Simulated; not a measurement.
**The pair ClH···Cl₂: a pair, distance and turn**

A grid of calculations on the pair ClH···Cl₂, to see where the energy is lowest and how it rises around there.

The runs use an electronic-structure code; RKS PBE0-D4/def2-TZVPD.

**1. The starting structure**

4 atoms, charge 0, spin multiplicity 1.

Atoms are counted from 1 here; the program's logs count them from 0.

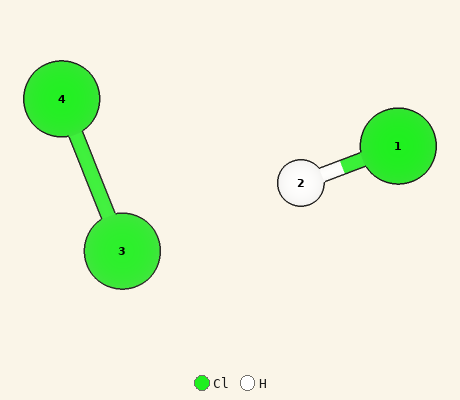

Start geometry, drawn with chlorine green, hydrogen white; atoms are numbered from 1 in the order of the file.

Geometry (Å):

```tsv
atom	x (Å)	y (Å)	z (Å)
Cl1	0.15032	0.44323	-2.19602
H2	0.00634	-0.09348	-1.01296
Cl3	-0.26200	-1.08242	1.15541
Cl4	0.10524	0.73267	2.05347
```

**2. Geometry optimisation**

input.yaml reads:

```yaml
crystal:
  periodic: [false, false, false]
  atoms:
    - { symbol: Cl, position_ang: [0.150317, 0.443235, -2.196018] }
    - { symbol: H, position_ang: [0.006344, -0.093483, -1.012964] }
    - { symbol: Cl, position_ang: [-0.262, -1.082423, 1.155414] }
    - { symbol: Cl, position_ang: [0.105239, 0.732671, 2.053468] }
basis:
  gaussian: { orbitals: def2-TZVPD }
hamiltonian:
  xc: pbe0
  dispersion: d4
output:
  forces: true
relax:
  f_tol: 0.003
  max_steps: 120
```

The run is started by

```
$ dft run input.yaml --threads 1 --pin off --max-ram 2560MiB --backend cpu --events-out ev --progress --plain --runs-dir out
```

The program printed:

```text
Warning: RAYON_NUM_THREADS=1 ignored (pool sized by the plan → 1); use --threads N
The last accepted step is kept in <dir> (removed where the run ends without a failure and the disk answers)
Engine: dft, aarch64-unknown-linux-gnu
Functional definition: PBE0
  parameter a = 0.25
  parameter kappa = 0.804
  parameter beta = 0.06672455060314922
  exchange = (1 - a)*pbe_x(kappa = kappa, mu = beta*pi^2/3) + a*exact_x
  correlation = pbe_c(beta = beta)
975 factors; their error is unknown
mean field evaluation 1: about -37571.8123 eV, gradient 1.3e1 eV
mean field evaluation 2: about -37571.9237 eV, gradient 1.2e1 eV
mean field evaluation 4: about -37572.1919 eV, gradient 1.1e0 eV
mean field evaluation 8: about -37572.2802 eV, gradient 1.1e-1 eV
mean field -37572.28016982 eV, -1380.7558288347 hartree, gradient 4.6e-5 eV, S^2 0.000000; 0 other end points of the search recorded, 0 dependent functions left out
the calculation of the forces begins
reference -37572.28022187 eV, -1380.7558307477 hartree; 26, 26 occupied and 121, 121 virtual orbitals, 975 factors
relax step   1: F+E_penalty+E_count = -37572.34364500 eV  Δ(F+E_penalty+E_count) = +0.000e0 eV  max|allowed force component| = 1.239e0 eV/Å  Δτ_max = 0.0000 Å  (26 SCF iters, accepted)
these checks for a lower state are left out or cut short: starts, cluster_reference, orbital_swaps, neighbouring_geometries, increment
975 factors; their error is unknown
mean field evaluation 16: about -37572.1630 eV, gradient 8.0e0 eV
mean field -37572.34585850 eV, -1380.7582428492 hartree, gradient 1.1e-5 eV, S^2 0.000000; 0 other end points of the search recorded, 0 dependent functions left out
the calculation of the forces begins
reference -37572.34591090 eV, -1380.7582447749 hartree; 26, 26 occupied and 121, 121 virtual orbitals, 975 factors
relax step   2: F+E_penalty+E_count = -37572.40526941 eV  Δ(F+E_penalty+E_count) = -6.162e-2 eV  max|allowed force component| = 5.200e-1 eV/Å  Δτ_max = 0.1604 Å  (30 SCF iters, accepted)
these checks for a lower state are left out or cut short: starts, cluster_reference, orbital_swaps, neighbouring_geometries, increment
975 factors; their error is unknown
mean field -37572.33899338 eV, -1380.7579905608 hartree, gradient 1.5e-5 eV, S^2 0.000000; 0 other end points of the search recorded, 0 dependent functions left out
the calculation of the forces begins
reference -37572.33904582 eV, -1380.7579924879 hartree; 26, 26 occupied and 121, 121 virtual orbitals, 975 factors
relax step   3: F+E_penalty+E_count = -37572.40073411 eV  Δ(F+E_penalty+E_count) = +4.535e-3 eV  max|allowed force component| = 7.308e-1 eV/Å  Δτ_max = 0.1420 Å  (28 SCF iters, rejected (line search))
these checks for a lower state are left out or cut short: starts, cluster_reference, orbital_swaps, neighbouring_geometries, increment
975 factors; their error is unknown
mean field evaluation 32: about -37572.3501 eV, gradient 1.0e-1 eV
mean field -37572.35009416 eV, -1380.7583985069 hartree, gradient 2.3e-5 eV, S^2 0.000000; 0 other end points of the search recorded, 0 dependent functions left out
the calculation of the forces begins
reference -37572.35014641 eV, -1380.7584004271 hartree; 26, 26 occupied and 121, 121 virtual orbitals, 975 factors
relax step   4: F+E_penalty+E_count = -37572.41084925 eV  Δ(F+E_penalty+E_count) = -5.580e-3 eV  max|allowed force component| = 3.232e-1 eV/Å  Δτ_max = 0.0710 Å  (28 SCF iters, accepted)
these checks for a lower state are left out or cut short: starts, cluster_reference, orbital_swaps, neighbouring_geometries, increment
975 factors; their error is unknown
mean field -37572.34460527 eV, -1380.7581967938 hartree, gradient 1.1e-5 eV, S^2 0.000000; 0 other end points of the search recorded, 0 dependent functions left out
the calculation of the forces begins
reference -37572.34465739 eV, -1380.7581987091 hartree; 26, 26 occupied and 121, 121 virtual orbitals, 975 factors
relax step   5: F+E_penalty+E_count = -37572.40620771 eV  Δ(F+E_penalty+E_count) = +4.642e-3 eV  max|allowed force component| = 4.505e-1 eV/Å  Δτ_max = 0.0964 Å  (30 SCF iters, rejected (line search))
these checks for a lower state are left out or cut short: starts, cluster_reference, orbital_swaps, neighbouring_geometries, increment
975 factors; their error is unknown
mean field -37572.35181157 eV, -1380.7584616204 hartree, gradient 2.2e-5 eV, S^2 0.000000; 0 other end points of the search recorded, 0 dependent functions left out
the calculation of the forces begins
reference -37572.35186379 eV, -1380.7584635395 hartree; 26, 26 occupied and 121, 121 virtual orbitals, 975 factors
relax step   6: F+E_penalty+E_count = -37572.41303308 eV  Δ(F+E_penalty+E_count) = -2.184e-3 eV  max|allowed force component| = 6.154e-3 eV/Å  Δτ_max = 0.0215 Å  (29 SCF iters, accepted)
these checks for a lower state are left out or cut short: starts, cluster_reference, orbital_swaps, neighbouring_geometries, increment
975 factors; their error is unknown
mean field -37572.35161942 eV, -1380.7584545589 hartree, gradient 1.8e-5 eV, S^2 0.000000; 0 other end points of the search recorded, 0 dependent functions left out
the calculation of the forces begins
reference -37572.35167162 eV, -1380.7584564772 hartree; 26, 26 occupied and 121, 121 virtual orbitals, 975 factors
relax step   7: F+E_penalty+E_count = -37572.41305108 eV  Δ(F+E_penalty+E_count) = -1.799e-5 eV  max|allowed force component| = 1.562e-3 eV/Å  Δτ_max = 0.0068 Å  (31 SCF iters, accepted)
these checks for a lower state are left out or cut short: starts, cluster_reference, orbital_swaps, neighbouring_geometries, increment
975 factors; their error is unknown
mean field evaluation 64: about -37572.3515 eV, gradient 1.8e-5 eV
mean field -37572.35146126 eV, -1380.7584487469 hartree, gradient 1.8e-5 eV, S^2 0.000000; 0 other end points of the search recorded, 0 dependent functions left out
the calculation of the forces begins
reference -37572.35151344 eV, -1380.7584506643 hartree; 26, 26 occupied and 121, 121 virtual orbitals, 975 factors
relax step   8: F+E_penalty+E_count = -37572.41305277 eV  Δ(F+E_penalty+E_count) = -1.695e-6 eV  max|allowed force component| = 4.281e-3 eV/Å  Δτ_max = 0.0052 Å  (30 SCF iters, accepted)
these checks for a lower state are left out or cut short: starts, cluster_reference, orbital_swaps, neighbouring_geometries, increment
975 factors; their error is unknown
mean field -37572.35148886 eV, -1380.7584497612 hartree, gradient 1.0e-5 eV, S^2 0.000000; 0 other end points of the search recorded, 0 dependent functions left out
the calculation of the forces begins
reference -37572.35154105 eV, -1380.7584516788 hartree; 26, 26 occupied and 121, 121 virtual orbitals, 975 factors
relax step   9: F+E_penalty+E_count = -37572.41305588 eV  Δ(F+E_penalty+E_count) = -3.103e-6 eV  max|allowed force component| = 1.211e-3 eV/Å  Δτ_max = 0.0023 Å  (24 SCF iters, accepted)
975 factors; their error is unknown
mean field -37572.35148886 eV, -1380.7584497612 hartree, gradient 1.0e-5 eV, S^2 0.000000; 1 other end points of the search recorded, 0 dependent functions left out
the calculation of the forces begins
reference -37572.35154105 eV, -1380.7584516788 hartree; 26, 26 occupied and 121, 121 virtual orbitals, 975 factors
Total energy: -37572.41310806 eV, -1380.7607142249 hartree
Atom 0 at     0.160487     0.485581    -2.218837 Å, force    -0.000157    -0.000589     0.001178 eV/Å
Atom 1 at     0.000394    -0.128337    -1.103051 Å, force     0.000161     0.000603    -0.001211 eV/Å
Atom 2 at    -0.259949    -1.062809     1.252722 Å, force     0.000010     0.000060     0.000106 eV/Å
Atom 3 at     0.098968     0.705565     2.069066 Å, force    -0.000014    -0.000074    -0.000073 eV/Å
Dipole moment:    -0.031547    -0.110166     0.311388 e Å
```

Run time: 39 s. Hardware: 1 thread of Arm Neoverse V2, shared host; peak memory 0.31 GiB.

The steps of the relaxation: (the energy doesn't fall at every step)

```tsv
step	energy from step 1 (eV)	largest force component (eV/Å)
1	0.0000	1.2392
2	-0.0616	0.5200
3	-0.0571	0.7308
4	-0.0672	0.3232
5	-0.0626	0.4505
6	-0.0694	0.0062
7	-0.0694	0.0016
8	-0.0694	0.0043
9	-0.0694	0.0012
```

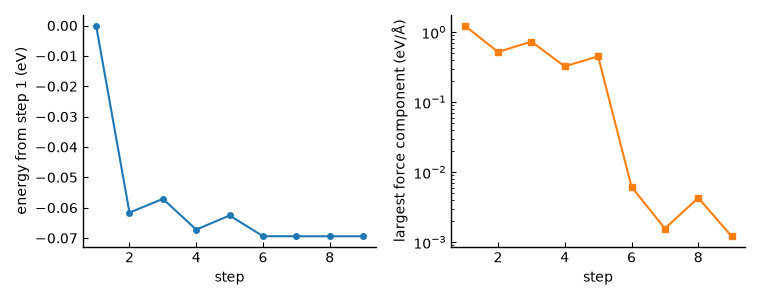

Energy and force, step by step.

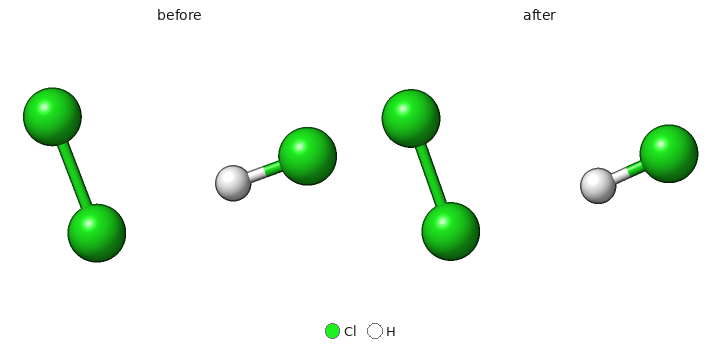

The geometry before (left) and after (right).

Close pairs (by a distance rule), those that changed most:

```tsv
bond	before (Å)	after (Å)	change (Å)
Cl3–Cl4	2.058	1.981	-0.078
Cl1–H2	1.307	1.284	-0.024
```

**3. The part Cl₂ alone, at the geometry typed**

input.yaml reads:

```yaml
crystal:
  periodic: [false, false, false]
  atoms:
    - { symbol: Cl, position_ang: [-0.259949, -1.062809, 1.252722] }
    - { symbol: Cl, position_ang: [0.098968, 0.705565, 2.069066] }
basis:
  gaussian: { orbitals: def2-TZVPD }
hamiltonian:
  xc: pbe0
  dispersion: d4
output:
  forces: true
```

The run is started by

```
$ dft run input.yaml --threads 1 --pin off --max-ram 2560MiB --backend cpu --events-out ev --progress --plain --runs-dir out
```

The program printed:

```text
Warning: RAYON_NUM_THREADS=1 ignored (pool sized by the plan → 1); use --threads N
Engine: dft, aarch64-unknown-linux-gnu
Functional definition: PBE0
  parameter a = 0.25
  parameter kappa = 0.804
  parameter beta = 0.06672455060314922
  exchange = (1 - a)*pbe_x(kappa = kappa, mu = beta*pi^2/3) + a*exact_x
  correlation = pbe_c(beta = beta)
616 factors; their error is unknown
mean field evaluation 1: about -25036.7858 eV, gradient 7.6e0 eV
mean field evaluation 2: about -25036.8634 eV, gradient 4.2e0 eV
mean field evaluation 4: about -25036.8960 eV, gradient 2.7e-1 eV
mean field evaluation 8: about -25036.9527 eV, gradient 2.0e-3 eV
mean field -25036.95272078 eV, -920.0910418326 hartree, gradient 6.9e-5 eV, S^2 0.000000; 0 other end points of the search recorded, 0 dependent functions left out
the calculation of the forces begins
reference -25036.95275967 eV, -920.0910432618 hartree; 17, 17 occupied and 75, 75 virtual orbitals, 616 factors
Total energy: -25036.97775470 eV, -920.0919618121 hartree
Atom 0 at    -0.259949    -1.062809     1.252722 Å, force     0.001548     0.007628     0.003521 eV/Å
Atom 1 at     0.098968     0.705565     2.069066 Å, force    -0.001548    -0.007628    -0.003521 eV/Å
Dipole moment:     0.000000    -0.000000    -0.000000 e Å
```

Wall time 1.2 s (1 thread of Arm Neoverse V2, shared host); peak memory 0.13 GiB.

**4. Reference: HCl by itself, as typed**

input.yaml reads:

```yaml
crystal:
  periodic: [false, false, false]
  atoms:
    - { symbol: Cl, position_ang: [0.160487, 0.485581, -2.218837] }
    - { symbol: H, position_ang: [0.000394, -0.128337, -1.103051] }
basis:
  gaussian: { orbitals: def2-TZVPD }
hamiltonian:
  xc: pbe0
  dispersion: d4
output:
  forces: true
```

The run is started by

```
$ dft run input.yaml --threads 1 --pin off --max-ram 2560MiB --backend cpu --events-out ev --progress --plain --runs-dir out
```

The program printed:

```text
Warning: RAYON_NUM_THREADS=1 ignored (pool sized by the plan → 1); use --threads N
Engine: dft, aarch64-unknown-linux-gnu
Functional definition: PBE0
  parameter a = 0.25
  parameter kappa = 0.804
  parameter beta = 0.06672455060314922
  exchange = (1 - a)*pbe_x(kappa = kappa, mu = beta*pi^2/3) + a*exact_x
  correlation = pbe_c(beta = beta)
359 factors; their error is unknown
mean field evaluation 1: about -12535.1066 eV, gradient 9.4e0 eV
mean field evaluation 2: about -12535.1782 eV, gradient 9.0e0 eV
mean field evaluation 4: about -12535.3293 eV, gradient 2.5e-1 eV
mean field evaluation 8: about -12535.3579 eV, gradient 7.9e-4 eV
mean field -12535.35791941 eV, -460.6659067676 hartree, gradient 4.1e-5 eV, S^2 0.000000; 0 other end points of the search recorded, 0 dependent functions left out
the calculation of the forces begins
reference -12535.35795252 eV, -460.6659079841 hartree; 9, 9 occupied and 46, 46 virtual orbitals, 359 factors
Total energy: -12535.36253413 eV, -460.6660763552 hartree
Atom 0 at     0.160487     0.485581    -2.218837 Å, force    -0.016583    -0.063590     0.115574 eV/Å
Atom 1 at     0.000394    -0.128337    -1.103051 Å, force     0.016583     0.063590    -0.115574 eV/Å
Dipole moment:    -0.029234    -0.112105     0.203749 e Å
```

Wall time 0.41 s (1 thread of Arm Neoverse V2, shared host); peak memory 0.077 GiB.

(Part 1 of 2 ends here.)
